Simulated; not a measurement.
**CH₃AlOS: density, localisation and related maps**

The calculation's input:

```
crystal:
  periodic: [false, false, false]
  atoms:
    - {symbol: C, position_ang: [-0.459992, 0.848672, -0.043742]}
    - {symbol: O, position_ang: [0.318347, 0.263204, 0.970473]}
    - {symbol: Al, position_ang: [0.681244, -1.185219, 0.110325]}
    - {symbol: S, position_ang: [-0.499077, -0.349510, -1.486480]}
    - {symbol: H, position_ang: [-0.019831, 1.785001, -0.393373]}
    - {symbol: H, position_ang: [-1.487600, 1.013091, 0.287445]}
    - {symbol: H, position_ang: [1.528210, -2.443240, 0.509653]}
basis:
  gaussian: {orbitals: def2-TZVPP}
hamiltonian: {xc: pbe0, dispersion: d4}
output: {orbitals: {seedname: orbitals}}
```

Run with:

```sh
dft run in.yaml --threads 2 --pin off --events-out ev --progress --plain --max-ram 4352MiB
```

Geometry: PBE0-D4/def2-TZVP.

All numbers below come from an electronic-structure code, RKS PBE0-D4/def2-TZVPP.

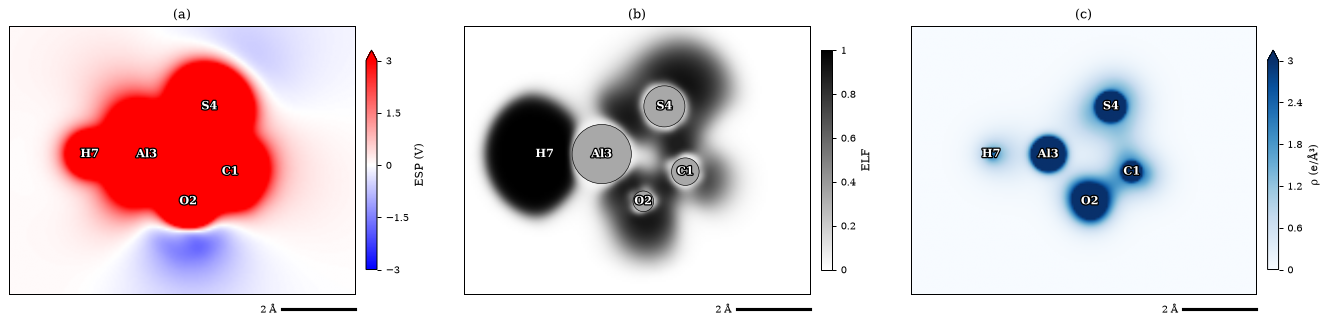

Figure 1. (a) electrostatic potential; (b) ELF; (c) electron density on the plane of atoms O2, Al3 and S4. Grey discs cover the atomic cores in the ELF map.

### What do the fields say about this system?

- The section cuts through C, O, Al, S and H sites.
- C–O (1.41 Å): ρ at the midpoint is about 2.1 e/Å³, with its minimum of 1.8 e/Å³ about 0.5 Å from C; the ELF peaks at about 0.85 between the atoms (a polar covalent bond).
- Al–O (1.72 Å): ρ is about 0.89 e/Å³ halfway; the ELF peaks at about 0.85 in the valence shell of O, 0.6 Å from its nucleus, and is about 0.45 at the midpoint.
- C–S (1.88 Å): ρ at the midpoint is about 1.1 e/Å³; the ELF peaks at about 0.90 between the atoms (a shared electron pair).
- Al–S (2.15 Å): ρ is about 0.69 e/Å³ halfway; the ELF peaks at about 0.85 in the valence shell of S, 0.9 Å from its nucleus, and is about 0.80 at the midpoint.
- C–Al (2.34 Å): ρ at the midpoint is about 0.45 e/Å³; the ELF peaks at about 0.55 in the valence shell of C, 0.7 Å from its nucleus, and is about 0.25 at the midpoint.
- The ELF also peaks beside O2 and S4, away from the bonds: lone-pair regions.
- In this plane, outside the dense part of the molecule, the potential is most negative (−1.8 V) near O2.

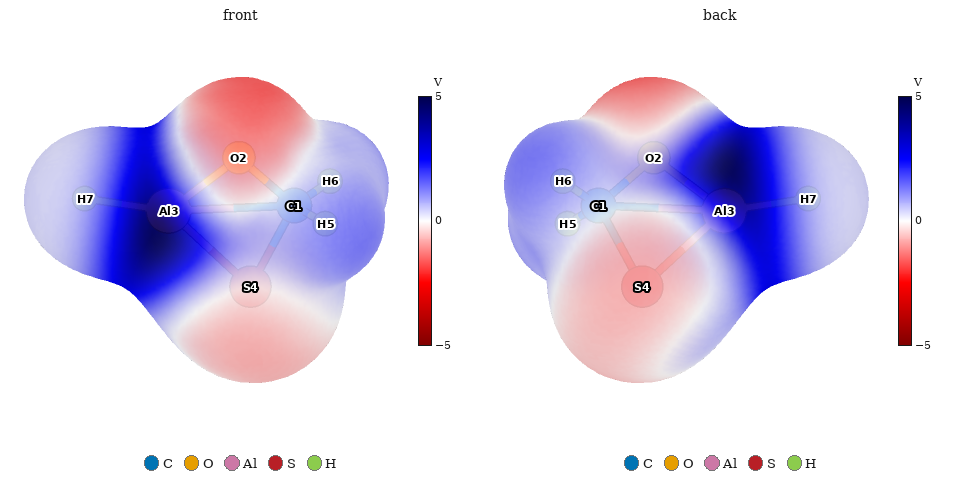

Figure 2. The electrostatic potential painted on the density surface at 0.004 e/bohr³, seen from the front and from behind; red is negative and blue positive.

### Describe the electrostatic potential map.

The most negative region (about −1.6 V) lies over O2, the most positive (about +4.8 V) over Al3. O2 is a likely acceptor of a hydrogen bond.

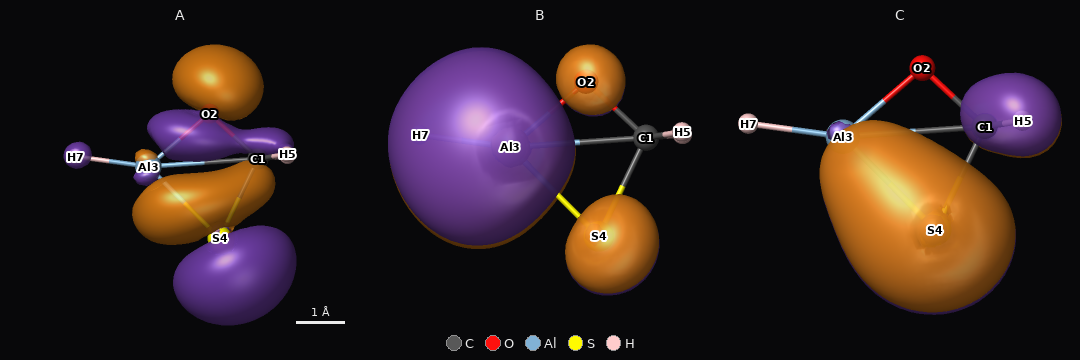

Figure 3. Three frontier orbitals at ±0.08 Å⁻³ᐟ² (orange and purple are the two phases), in no order.

### Which picture is the HOMO−1, the HOMO and the LUMO?

A is the HOMO−1 (−8.22 eV). It lies mainly on S4 (about 50 %), O2 (about 35 %), Al3 (about 10 %) and C1 (about 5 %); largely a combination of lone pairs on S4 and O2. C is the HOMO (−7.26 eV). It lies mainly on S4 (about 75 %) and C1 (about 5 %); largely a lone pair of S4. B is the LUMO (−0.88 eV). Its weight (Hirshfeld) is mainly on Al3 (about 75 %), S4 (about 10 %) and H7 (about 10 %).

### What is the HOMO–LUMO gap?

6.38 eV between the orbital energies.

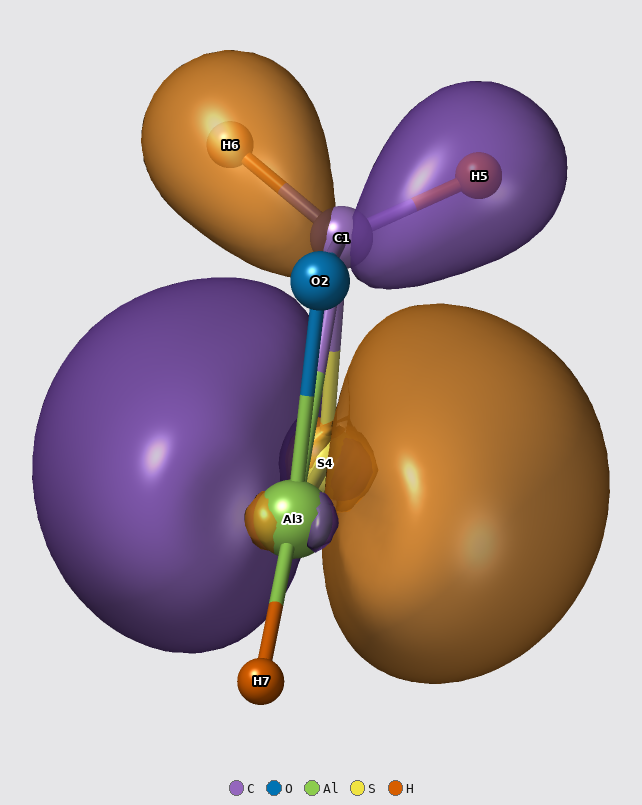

Figure 4. One frontier orbital at ±0.08 Å⁻³ᐟ² (orange and purple are the two phases), seen at an oblique angle.

### Which orbital is it: HOMO or LUMO?

The HOMO, at −7.26 eV. By Hirshfeld shares it lies mainly on S4 (about 75 %) and C1 (about 5 %); largely a lone pair of S4.

Timing: the PBE0-D4/def2-TZVPP single point behind this (7 atoms in its input) took 2.4 s on 2 threads of Arm Neoverse V2. The host was shared, and the program was a development build.
